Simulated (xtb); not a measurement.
**Geometry relaxation of C$_{4}$H$_{9}$GeP (part 1 of 4)**

C$_{4}$H$_{9}$GeP, SMILES C#CC[CH2][GeH2][PH2], computed with GFN2-xTB (xtb 6.7.1 later snapshot).

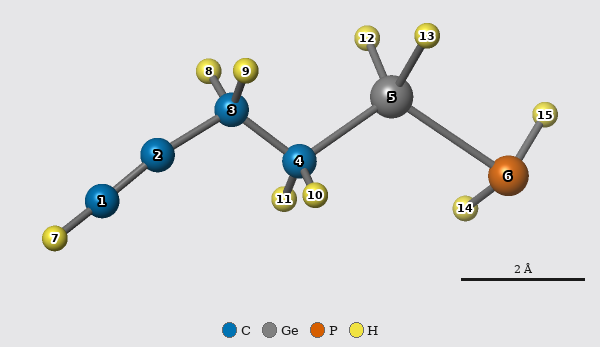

**Figure 1.** The starting structure (ball-and-stick view, seen at a tilt; atoms are numbered from 1 in the order of the input). Sticks mark near contacts.

## Input (start.xyz)
```
15
C4H9GeP
C      1.94807000    -3.08669000    -0.84984000
C      1.40659000    -2.24937000    -0.14847000
C      0.67286000    -1.13890000     0.52346000
C      0.31486000    -0.10069000    -0.35554000
Ge    -0.74512000     1.25903000     0.60335000
P     -1.55883000     3.01399000    -0.76865000
H      2.52881000    -3.77962000    -1.41001000
H     -0.07512000    -1.63966000     1.10146000
H      1.41054000    -0.75551000     1.21479000
H      0.99057000     0.27037000    -0.86298000
H     -0.45886000    -0.50993000    -1.02896000
H     -1.90440000     0.66668000     1.47821000
H      0.21932000     2.04691000     1.66738000
H     -2.61568000     2.09625000    -1.37394000
H     -2.39745000     3.49294000     0.16228000
```

## File xcontrol
```
$chrg 0
$spin 0
$end
```

Run on 1 thread of Arm Neoverse N1, 98 GiB of memory available, shared host.

Launch command:
```bash
xtb start.xyz --gfn 2 --ohess loose --input xcontrol > out.txt 2> xtb.err
```

## The program's output
```
* xtb version 6.7.1
   ID    Z sym.   atoms
    1    6 C      1-4
    2   32 Ge     5
    3   15 P      6
    4    1 H      7-15

           -------------------------------------------------
          |                Calculation Setup                |
           -------------------------------------------------

          program call               : xtb start.xyz --gfn 2 --ohess loose --input xcontrol
          coordinate file            : start.xyz
          omp threads                :                     1

           -------------------------------------------------
          |                 G F N 2 - x T B                 |
           -------------------------------------------------

      * Hamiltonian:
        H0-scaling (s, p, d)           1.850000    2.230000    2.230000
        zeta-weighting                 0.500000
      * Dispersion:
        s8                             2.700000
        a1                             0.520000
        a2                             5.000000
        s9                             5.000000
      * Repulsion:
        kExp                           1.500000    1.000000
        rExp                           1.000000
      * Coulomb:
        alpha                          2.000000
        third order                    shell-resolved
        anisotropic                    true
        a3                             3.000000
        a5                             4.000000
        cn-shift                       1.200000
        cn-exp                         4.000000
        max-rad                        5.000000

          ...................................................
          :                      SETUP                      :
          :.................................................:
          :  # basis functions                  45          :
          :  # atomic orbitals                  43          :
          :  # shells                           23          :
          :  # electrons                        34          :
          :  max. iterations                   250          :
          :  Hamiltonian                  GFN2-xTB          :
          :  restarted?                      false          :
          :  GBSA solvation                  false          :
          :  PC potential                    false          :
          :  electronic temp.          300.0000000     K    :
          :  accuracy                    1.0000000          :
          :  -> integral cutoff          0.2500000E+02      :
          :  -> integral neglect         0.1000000E-07      :
          :  -> SCF convergence          0.1000000E-05 Eh   :
          :  -> wf. convergence          0.1000000E-03 e    :
          :  Broyden damping             0.4000000          :
          :  net charge                          0          :
          :  unpaired electrons                  0          :
          ...................................................

 iter      E             dE          RMSdq      gap      omega  full diag
   1    -17.6832836 -0.176833E+02  0.532E+00    3.56       0.0  T
   2    -17.6653446  0.179390E-01  0.677E+00    4.45       1.0  T
   3    -17.7620850 -0.967404E-01  0.437E+00    4.54       1.0  T
   4    -17.7531076  0.897742E-02  0.210E+00    4.52       1.0  T
   5    -17.7728080 -0.197004E-01  0.458E-01    4.58       1.0  T
   6    -17.7730756 -0.267652E-03  0.266E-01    4.59       1.0  T
   7    -17.7737326 -0.656978E-03  0.947E-02    4.59       1.0  T
   8    -17.7737423 -0.969121E-05  0.278E-02    4.59       1.0  T
   9    -17.7737439 -0.162077E-05  0.852E-03    4.59       3.0  T
  10    -17.7737441 -0.158991E-06  0.280E-03    4.59       9.2  T
  11    -17.7737441 -0.537902E-08  0.138E-03    4.59      18.7  T
  12    -17.7737441 -0.395893E-08  0.462E-04    4.59      55.8  T
  13    -17.7737441 -0.505580E-09  0.616E-05    4.59     419.1  T

   *** convergence criteria satisfied after 13 iterations ***

         #    Occupation            Energy/Eh            Energy/eV
      -------------------------------------------------------------
         1        2.0000           -0.6579174             -17.9028
       ...           ...                  ...                  ...
        11        2.0000           -0.4572741             -12.4431
        12        2.0000           -0.4448229             -12.1042
        13        2.0000           -0.4258486             -11.5879
        14        2.0000           -0.4133507             -11.2478
        15        2.0000           -0.4062892             -11.0557
        16        2.0000           -0.4015442             -10.9266
        17        2.0000           -0.3887558             -10.5786 (HOMO)
        18                         -0.2201182              -5.9897 (LUMO)
        19                         -0.1980424              -5.3890
        20                         -0.1612080              -4.3867
        21                         -0.1550975              -4.2204
        22                         -0.1278150              -3.4780
       ...                                ...                  ...
        43                          1.3223384              35.9827
      -------------------------------------------------------------
                  HL-Gap            0.1686376 Eh            4.5889 eV
             Fermi-level           -0.3044370 Eh           -8.2842 eV

 SCC (total)                   0 d,  0 h,  0 min,  0.014 sec
 SCC setup                      ...        0 min,  0.000 sec (  0.795%)
 Dispersion                     ...        0 min,  0.000 sec (  0.639%)
 classical contributions        ...        0 min,  0.000 sec (  0.113%)
 integral evaluation            ...        0 min,  0.002 sec ( 11.899%)
 iterations                     ...        0 min,  0.008 sec ( 58.131%)
 molecular gradient             ...        0 min,  0.004 sec ( 27.454%)
 printout                       ...        0 min,  0.000 sec (  0.863%)

         :::::::::::::::::::::::::::::::::::::::::::::::::::::
         ::                     SUMMARY                     ::
         :::::::::::::::::::::::::::::::::::::::::::::::::::::
         :: total energy             -17.463604440745 Eh    ::
         :: gradient norm              0.288265019307 Eh/a0 ::
         :: HOMO-LUMO gap              4.588862554155 eV    ::
         ::.................................................::
         :: SCC energy               -17.773763353907 Eh    ::
         :: -> isotropic ES           -0.000394079765 Eh    ::
         :: -> anisotropic ES          0.001559440163 Eh    ::
         :: -> anisotropic XC          0.014423403300 Eh    ::
         :: -> dispersion             -0.010154310996 Eh    ::
         :: repulsion energy           0.310158913162 Eh    ::
         :: add. restraining           0.000000000000 Eh    ::
         :: total charge               0.000000000000 e     ::
         :::::::::::::::::::::::::::::::::::::::::::::::::::::

      -----------------------------------------------------------
     |                   =====================                   |
     |                        A N C O P T                        |
     |                   =====================                   |
     |               Approximate Normal Coordinate               |
     |                Rational Function Optimizer                |
      -----------------------------------------------------------

          ...................................................
          :                      SETUP                      :
          :.................................................:
          :   optimization level             loose          :
          :   max. optcycles                   200          :
          :   ANC micro-cycles                  20          :
          :   degrees of freedom                39          :
          :.................................................:
          :   RF solver                   davidson          :
          :   write xtbopt.log                true          :
          :   linear?                        false          :
          :   energy convergence         0.5000000E-04 Eh   :
          :   grad. convergence          0.4000000E-02 Eh/α :
          :   maximum RF displ.          1.0000000          :
          :   Hlow (freq-cutoff)         0.1000000E-01      :
          :   Hmax (freq-cutoff)         5.0000000          :
          :   S6 in model hess.         20.0000000          :
          ...................................................

generating ANC from exact Hessian ...
Using Lindh-Hessian (1995)
 Shifting diagonal of input Hessian by    1.0349311994380850E-002
 Lowest  eigenvalues of input Hessian
    0.010000    0.000000    0.000000    0.000000    0.000000    0.000000
    0.000000    0.010462    0.010688    0.010882    0.011329    0.011574
    0.012379    0.012462    0.013616    0.015309    0.016425    0.021877
 Highest eigenvalues
    0.947043    1.095363    1.191065    1.471663    1.791324    2.398492

........................................................................
.............................. CYCLE    1 ..............................
........................................................................

 iter      E             dE          RMSdq      gap      omega  full diag
   1    -17.7737441 -0.177737E+02  0.202E-05    4.59       0.0  T
   2    -17.7737441  0.387246E-12  0.202E-05    4.59    1276.0  T
   3    -17.7737441 -0.120082E-11  0.114E-05    4.59    2256.0  T
     SCC iter.                  ...        0 min,  0.002 sec
     gradient                   ...        0 min,  0.004 sec
 * total energy  :   -17.4636044 Eh     change       -0.1193357E-10 Eh
   gradient norm :     0.2882651 Eh/α   predicted     0.0000000E+00 (-100.00%)
   displ. norm   :     0.3414088 α      lambda       -0.7483733E-01
   maximum displ.:     0.1483632 α      in ANC's #37, #30, #27, ...

........................................................................
.............................. CYCLE    2 ..............................
........................................................................

 iter      E             dE          RMSdq      gap      omega  full diag
   1    -17.7898066 -0.177898E+02  0.966E-01    5.04       0.0  T
   2    -17.7902053 -0.398662E-03  0.654E-01    5.01       1.0  T
   3    -17.7902141 -0.882228E-05  0.279E-01    5.00       1.0  T
   4    -17.7901720  0.421493E-04  0.167E-01    4.98       1.0  T
   5    -17.7902592 -0.872832E-04  0.104E-01    4.99       1.0  T
   6    -17.7902818 -0.225443E-04  0.320E-02    4.98       1.0  T
   7    -17.7902818  0.192716E-07  0.104E-02    4.98       2.5  T
   8    -17.7902822 -0.431496E-06  0.576E-03    4.98       4.5  T
   9    -17.7902823 -0.101470E-06  0.325E-03    4.98       7.9  T
  10    -17.7902823 -0.256288E-07  0.106E-03    4.98      24.4  T
  11    -17.7902823 -0.236457E-08  0.181E-04    4.98     142.3  T
  12    -17.7902823 -0.246771E-10  0.776E-05    4.98     332.9  T
     SCC iter.                  ...        0 min,  0.007 sec
     gradient                   ...        0 min,  0.004 sec
 * total energy  :   -17.5077636 Eh     change       -0.4415921E-01 Eh
   gradient norm :     0.0820866 Eh/α   predicted    -0.4178019E-01 (  -5.39%)
   displ. norm   :     0.2773351 α      lambda       -0.1213374E-01
   maximum displ.:     0.1129190 α      in ANC's #11, #6, #29, ...

........................................................................
.............................. CYCLE    3 ..............................
........................................................................

 iter      E             dE          RMSdq      gap      omega  full diag
   1    -17.7912848 -0.177913E+02  0.784E-01    5.02       0.0  T
   2    -17.7913691 -0.842537E-04  0.476E-01    5.01       1.0  T
   3    -17.7910384  0.330674E-03  0.261E-01    5.00       1.0  T
   4    -17.7913870 -0.348616E-03  0.508E-02    5.00       1.0  T
   5    -17.7913995 -0.124999E-04  0.334E-02    5.00       1.0  T
   6    -17.7914036 -0.408061E-05  0.123E-02    5.00       2.1  T
   7    -17.7914036 -0.258600E-07  0.621E-03    5.00       4.2  T
   8    -17.7914036  0.710353E-08  0.344E-03    5.00       7.5  T
   9    -17.7914037 -0.959877E-07  0.932E-04    5.00      27.7  T
  10    -17.7914037 -0.914930E-09  0.431E-04    5.00      59.9  T
     SCC iter.                  ...        0 min,  0.006 sec
     gradient                   ...        0 min,  0.004 sec
 * total energy  :   -17.5139388 Eh     change       -0.6175117E-02 Eh
   gradient norm :     0.0254593 Eh/α   predicted    -0.6533503E-02 (   5.80%)
   displ. norm   :     0.2411171 α      lambda       -0.3281823E-02
   maximum displ.:     0.1285022 α      in ANC's #7, #17, #14, ...

........................................................................
.............................. CYCLE    4 ..............................
........................................................................

 iter      E             dE          RMSdq      gap      omega  full diag
   1    -17.7930574 -0.177931E+02  0.611E-01    5.12       0.0  T
   2    -17.7930962 -0.388010E-04  0.427E-01    5.13       1.0  T
   3    -17.7929121  0.184043E-03  0.269E-01    5.10       1.0  T
   4    -17.7932682 -0.356080E-03  0.940E-02    5.11       1.0  T
   5    -17.7932890 -0.207563E-04  0.193E-02    5.11       1.3  T
   6    -17.7932888  0.133979E-06  0.134E-02    5.11       1.9  T
   7    -17.7932900 -0.113313E-05  0.487E-03    5.11       5.3  T
   8    -17.7932901 -0.159970E-06  0.244E-03    5.11      10.6  T
   9    -17.7932901 -0.225467E-08  0.969E-04    5.11      26.6  T
  10    -17.7932901 -0.800156E-09  0.539E-04    5.11      47.9  T
     SCC iter.                  ...        0 min,  0.006 sec
     gradient                   ...        0 min,  0.004 sec
 * total energy  :   -17.5138893 Eh     change        0.4944594E-04 Eh
   gradient norm :     0.0247879 Eh/α   predicted    -0.1736314E-02 (*******%)
   displ. norm   :     0.1546770 α      lambda       -0.2314635E-02
   maximum displ.:     0.0582793 α      in ANC's #9, #12, #8, ...

........................................................................
.............................. CYCLE    5 ..............................
........................................................................

 iter      E             dE          RMSdq      gap      omega  full diag
   1    -17.7927593 -0.177928E+02  0.390E-01    5.17       0.0  T
   2    -17.7928041 -0.447936E-04  0.261E-01    5.15       1.0  T
   3    -17.7927552  0.488584E-04  0.139E-01    5.16       1.0  T
   4    -17.7928393 -0.840779E-04  0.978E-02    5.15       1.0  T
   5    -17.7928665 -0.271773E-04  0.160E-02    5.16       1.6  T
   6    -17.7928666 -0.142001E-06  0.948E-03    5.16       2.7  T
   7    -17.7928667 -0.641217E-07  0.586E-03    5.16       4.4  T
   8    -17.7928670 -0.288578E-06  0.169E-03    5.16      15.2  T
   9    -17.7928670 -0.308066E-08  0.693E-04    5.16      37.3  T
  10    -17.7928670 -0.110454E-10  0.548E-04    5.16      47.1  T
     SCC iter.                  ...        0 min,  0.006 sec
     gradient                   ...        0 min,  0.004 sec
 * total energy  :   -17.5149974 Eh     change       -0.1108036E-02 Eh
   gradient norm :     0.0069635 Eh/α   predicted    -0.1185009E-02 (   6.95%)
   displ. norm   :     0.0802278 α      lambda       -0.2379778E-03
   maximum displ.:     0.0357224 α      in ANC's #12, #8, #9, ...

........................................................................
.............................. CYCLE    6 ..............................
........................................................................

 iter      E             dE          RMSdq      gap      omega  full diag
   1    -17.7937398 -0.177937E+02  0.241E-01    5.13       0.0  T
   2    -17.7937578 -0.179894E-04  0.120E-01    5.14       1.0  T
   3    -17.7937453  0.124476E-04  0.802E-02    5.14       1.0  T
   4    -17.7937557 -0.104196E-04  0.509E-02    5.14       1.0  T
   5    -17.7937663 -0.105291E-04  0.160E-02    5.14       1.6  T
   6    -17.7937666 -0.379383E-06  0.528E-03    5.14       4.9  T
   7    -17.7937666  0.105161E-07  0.270E-03    5.14       9.6  T
   8    -17.7937667 -0.553480E-07  0.936E-04    5.14      27.6  T
   9    -17.7937667 -0.984404E-09  0.430E-04    5.14      60.1  T
     SCC iter.                  ...        0 min,  0.006 sec
     gradient                   ...        0 min,  0.004 sec
 * total energy  :   -17.5150227 Eh     change       -0.2537938E-04 Eh
   gradient norm :     0.0060731 Eh/α   predicted    -0.1197557E-03 ( 371.86%)
   displ. norm   :     0.0475473 α      lambda       -0.1488440E-03
   maximum displ.:     0.0244390 α      in ANC's #12, #4, #8, ...
```

The xtb run behind this (15 atoms in its input) took 1.1 s of wall time on one thread of Arm Neoverse N1. The machine was shared with other jobs.
